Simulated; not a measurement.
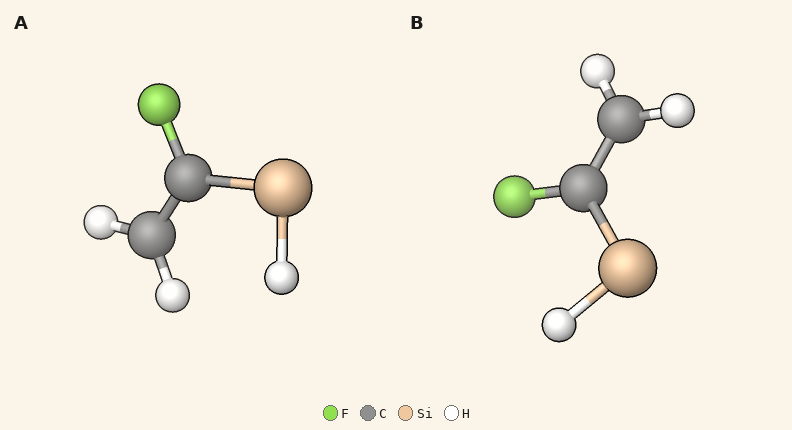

2 stationary structures of one formula. Geometries: PBE-D4/def2-SVP. Electronic energies: PBE-D4/def2-SVP, without zero-point energy. No frequency run is at hand to confirm each as a minimum.

Question: Which structure is the most stable?

Answer: B is lowest; A lies 0.020 eV above it.

Timing: of two timed runs behind this (inputs of 7 atoms), the shorter took 11 s of wall time and the longer 24 s, on 2 threads of Arm Neoverse V2. The hosts were shared with other jobs. The program was a development build.
